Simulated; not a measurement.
# HfB2/SiC/Mg: conductance for both polarities, part 4 of 7

Wanted: the change of resistance of HfB2/SiC/Mg with the barrier's polarity. The lower electrode is HfB2 AlB2(0001), the upper one Mg hcp(0001); the barrier is SiC zinc blende(111) (whole bilayers). In the first transport cell, after relaxation, the nearest pair of electrode and barrier is Hf–C at 2.19 Å, along the normal, at the lower face and Mg–Si at 3.02 Å, at a slant, at the upper one. All share a net of side 3.15 Å, which strains the lower electrode by +0.0 %, the upper one by -1.2 % and the barrier by +1.7 %, against typed lattice constants near PBE's. The first steps treat the bulk electrodes alone.

PBE DFT, plane waves, PAW files (the session's first sound run).

So far, transmission at the Fermi level (a spin, zone mean): step 5 (the open system: T(E), polarity C face on the lower …) 5.3e-5. Also channels of the lower lead: step 5 0.340.

## 6. Conductance on a fine mesh, polarity C face on the lower electrode, gap between the electrodes 12.76 Å

Level of this step: PBE DFT, plane waves, PAW files; ballistic transmission by layer matching between semi-infinite leads.

The conductance needs T(E) within ten thermal energies of the Fermi level, on steps under 1.5 kT, and a finer mesh (30×30), since the current can rest on few wavevectors.

input.yaml

```yaml
crystal:
  lattice:
    - [3.15, 0.0, 0.0]
    - [-1.575, 2.7279800219, 0.0]
    - [0.0, 0.0, 70.1608252226]
  atoms:
    - { symbol: Hf, position: [0.0, 0.0, 0.0997707763] }
    - { symbol: B, position: [0.33333333, 0.66666667, 0.124608573] }
    - { symbol: B, position: [0.66666667, 0.33333333, 0.124608573] }
    - { symbol: Hf, position: [0.0, 0.0, 0.1494463697] }
    - { symbol: B, position: [0.33333333, 0.66666667, 0.1742841663] }
    - { symbol: B, position: [0.66666667, 0.33333333, 0.1742841663] }
    - { symbol: Hf, position: [0.0, 0.0, 0.199121963] }
    - { symbol: B, position: [0.33333333, 0.66666667, 0.2239597597] }
    - { symbol: B, position: [0.66666667, 0.33333333, 0.2239597597] }
    - { symbol: Hf, position: [0.0, 0.0, 0.2487975564] }
    - { symbol: B, position: [0.33333333, 0.66666667, 0.273635353] }
    - { symbol: B, position: [0.66666667, 0.33333333, 0.273635353] }
    - { symbol: Hf, position: [0.0, 0.0, 0.2984731497] }
    - { symbol: B, position: [0.33333333, 0.66666667, 0.3233109464] }
    - { symbol: B, position: [0.66666667, 0.33333333, 0.3233109464] }
    - { symbol: Hf, position: [0.0, 0.0, 0.3483573185] }
    - { symbol: C, position: [0.0, 0.0, 0.3796418424] }
    - { symbol: Si, position: [0.33333333, 0.66666667, 0.3877789225] }
    - { symbol: C, position: [0.33333333, 0.66666667, 0.4152338491] }
    - { symbol: Si, position: [0.66666667, 0.33333333, 0.4238054267] }
    - { symbol: C, position: [0.66666667, 0.33333333, 0.4511183128] }
    - { symbol: Si, position: [0.0, 0.0, 0.4596877441] }
    - { symbol: C, position: [0.0, 0.0, 0.4869850895] }
    - { symbol: Si, position: [0.33333333, 0.66666667, 0.4959515044] }
    - { symbol: Mg, position: [0.66666667, 0.33333333, 0.5302532145] }
    - { symbol: Mg, position: [0.33333333, 0.66666667, 0.5673148629] }
    - { symbol: Mg, position: [0.66666667, 0.33333333, 0.6043053474] }
    - { symbol: Mg, position: [0.33333333, 0.66666667, 0.641295832] }
    - { symbol: Mg, position: [0.66666667, 0.33333333, 0.6782863165] }
    - { symbol: Mg, position: [0.33333333, 0.66666667, 0.715276801] }
    - { symbol: Mg, position: [0.66666667, 0.33333333, 0.7522672856] }
    - { symbol: Mg, position: [0.33333333, 0.66666667, 0.7892577701] }
    - { symbol: Mg, position: [0.66666667, 0.33333333, 0.8262482546] }
    - { symbol: Mg, position: [0.33333333, 0.66666667, 0.8632387391] }
    - { symbol: Mg, position: [0.66666667, 0.33333333, 0.9002292237] }
kpoints:
  mp_grid: { grid: [12, 12, 1] }
scf:
  occupations: { method: fermi_dirac, width: 0.1 }
  max_iter: 150
hamiltonian:
  xc: pbe
output:
  transmission:
    kmesh: [30, 30]
    e_range: [-0.26, 0.27]
    de: 0.0375
    leads: [[6, 9], [29, 31]]
```

Run with:

```bash
dft run input.yaml --threads 4 --pin off --max-ram 10240MiB --backend cpu --events-out ev --progress --plain --runs-dir out
```

Numbers of over 12 decimals in the logs are rounded to 6 here.

Log:

```text
[...]
Crystal: 35 atoms, lattice volume = 602.902 Å³
Basis set: ecut = 420 eV, 11671 PW (Γ)
Bands: 199, of which v1, the nominal top of the filled ones, is band 164 counted from 1 (163 counted from 0)
Symmetry: 6 space group operations
[...]
k-points: 19 of 144 (time reversal used)
[...]
SCF iter   1: F=—  HF=-120611.143826 eV  |F-HF|=—  |Δ(HF+E_count)|=         —  Δρ=1.08e-2  dr2=2.94e2  ethr=1.77e-3  ⟨swp⟩=10.6  Hψ=20117  notcnv=0  defer=101
[...]
SCF iter  10: F=-120610.172738 eV  HF=-120610.172738 eV  |F-HF|=2.23e-9  |Δ(HF+E_count)|=   3.70e-8  Δρ=1.15e-6  dr2=1.55e-8  ethr=3.05e-11  ⟨swp⟩=19.5  Hψ=17500  notcnv=0
SCF 1 converged in 10 iterations: F = -120610.172738 eV  dr2 = 1.55e-8
[...]
transmission: 498 of 4914 steps passed
transmission: 984 of 4914 steps passed
[...]
transmission: 4914 of 4914 steps passed
SCF converged after 10 iterations
Free energy (F): -120610.172738 eV
[...]
Internal energy: -120609.859109 eV  (E = F + TS)
E sigma→0 (E₀):  -120610.015923 eV
Entropy (-TS):   -0.313630 eV (-8.961 meV/atom)
Fermi energy:    8.933946 eV
[...]
--- Band table (eV; the first three rows and the last of 19) ---
  k-point 0: bands = [... 160 lower, 8.0695, 8.5247, 8.6351, 9.3068, 9.3914, 9.3914, 9.4082, 9.8061, ... 31 higher]
  k-point 1: bands = [... 160 lower, 7.9929, 8.5143, 8.6309, 9.0204, 9.3681, 9.4892, 9.5191, 9.8294, ... 31 higher]
  k-point 2: bands = [... 160 lower, 8.0129, 8.1363, 8.2842, 8.3860, 8.7624, 8.9488, 9.4356, 9.8441, ... 31 higher]
  k-point 18: bands = [... 160 lower, 8.7898, 8.8979, 8.9385, 9.0250, 9.0948, 9.1065, 9.1066, 9.2172, ... 31 higher]
--- Transmission ---
  basis      : 73 plane waves across, 54 finite elements along
  points     : 91, standing for a mesh of 30 x 30
  filling    : by the input's occupations and mesh, since the crystals that have channels conduct as metals do. If one of these is a semiconductor, that mesh has misplaced its level
[...]
filled         : 93.2 meV under the level at which it is neutral
    channels       : 3.211111e-1 a spin
    conductance    : 2.9100e14 S/m² at 300 K; may be off by some 0.0 % by where its bands' edges are placed, 20.1 % from the k-mesh, 5.4 % from the distance to neutral
    slowest decay  : 0.0129 /Å at (0.1000, 0.0667)
[...]
filled         : 34.4 meV under the level at which it is neutral
    channels       : 8.544444e-1 a spin
[...]
slowest decay  : 0.0160 /Å at (0.2333, 0.0667)
  junction   : crystal 0 to crystal 1, 15.54 to 48.19 Å
    transmission   : 2.279305e-4 a spin
    conductance    : 2.5813e11 S/m² at 300 K (2.8774e11 on every other point, 2.5916e11 on every other energy)
    error estimate : 0.4 % from the energy spacing and 0.2 % from band edges of the leads and from resonances (wavevectors taken as independent; lower de), 39.5 % from the k-mesh, 175.0 % from the steps of its leads' Hamiltonians or their offsets (lay more layers), 111.8 % from the distance to neutral
    resistance     : 3.8716e0 Ω µm² beyond half of each lead's own
```

Elapsed: 3.6 min, on 4 threads of Arm Neoverse V1, shared host; peak memory 3.4 GiB; 13 min of CPU time.

This step gave:

```
transmission at the Fermi level (a spin, zone mean) : 2.28e-4
channels of the lower lead                          : 0.3211
channels of the upper lead                          : 0.8544
ballistic conductance of the lower lead             : 2.91e14 S/m²
ballistic conductance of the upper lead             : 7.81e14 S/m²
junction conductance                                : 2.58e11 S/m²
error estimates by source, in the log's order       : 0.4, 0.2, 39.5, 175, 111.8 %
resistance-area product beyond the leads            : 3.872 Ω um²
```

One spin. The transmission, zone mean by energy, zero at the Fermi level:

| energy (eV) | transmission, zone mean |
| --- | --- |
| -0.260 | 2.2e-4 |
| -0.223 | 1.9e-4 |
| -0.185 | 1.2e-4 |
| -0.147 | 1.5e-4 |
| -0.110 | 1.8e-4 |
| -0.072 | 2.0e-4 |
| -0.035 | 2.1e-4 |
| 0.003 | 2.3e-4 |
| 0.040 | 3.9e-4 |
| 0.077 | 5.4e-4 |
| 0.115 | 6.8e-4 |
| 0.152 | 8.6e-4 |
| 0.190 | 0.00104 |
| 0.228 | 0.00130 |
| 0.265 | 0.00154 |

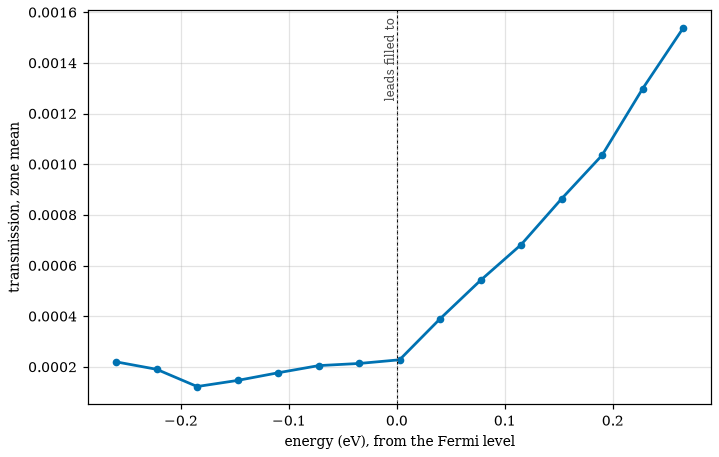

Transmission, zone mean, plotted against energy.

One spin. Open channels, zone mean against energy, zero at the Fermi level:

| energy (eV) | lower lead | upper lead |
| --- | --- | --- |
| -0.260 | 0.188 | 0.801 |
| -0.223 | 0.208 | 0.834 |
| -0.185 | 0.201 | 0.861 |
| -0.147 | 0.228 | 0.888 |
| -0.110 | 0.268 | 0.854 |
| -0.072 | 0.281 | 0.821 |
| -0.035 | 0.308 | 0.874 |
| 0.003 | 0.321 | 0.854 |
| 0.040 | 0.334 | 0.908 |
| 0.077 | 0.328 | 0.921 |
| 0.115 | 0.328 | 0.908 |
| 0.152 | 0.408 | 0.868 |
| 0.190 | 0.421 | 0.921 |
| 0.228 | 0.401 | 0.981 |
| 0.265 | 0.401 | 1.00 |

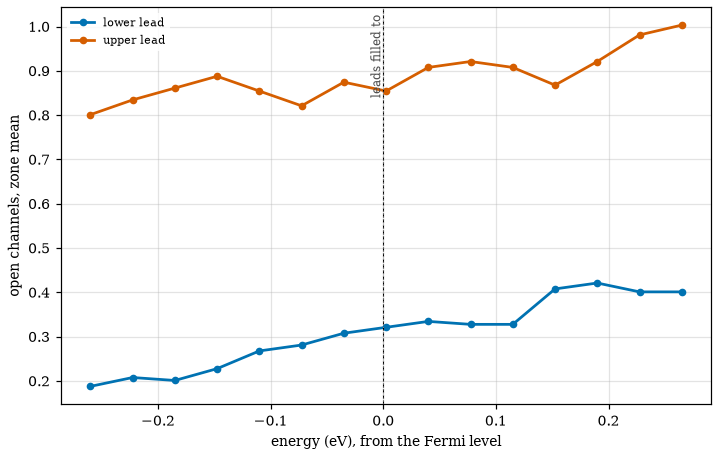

Open channels, zone mean against energy.

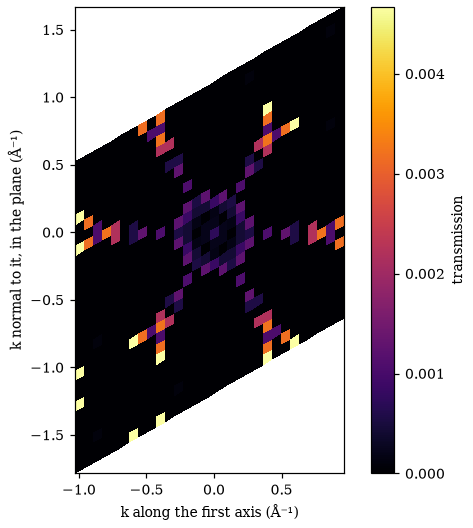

Transmission over k1 and k2. At 0.0025 eV from the Fermi level.

G = 2.6e11 S/m² (1/G = 3.87 Ω µm²). The largest error estimate is 175 %, from the leads' potential steps. In the worse lead the potential repeats within 140 meV, which the program flags as too much for a lead, so G carries that doubt. By hand, Landauer's formula with T at one energy: G = (e²/h) ΣT / A = 3.874e-5 S × 4.6e-4 / 8.593 Å² = 2.1e11 S/m², with T summed over both spins. The printed value averages T over the Fermi window and is 1.3 times this.

(Continued in part 5 of 7.)

[Logs are printed without paths, hosts, clocks, repeated set-up lines and the standing remarks that a program may print on its own settings, such as how far it seeks lower states.]

[Hosts, paths, dates, database ids (printed as entryN), source tags and the programs' standing remarks are cut or masked in the printed files.]
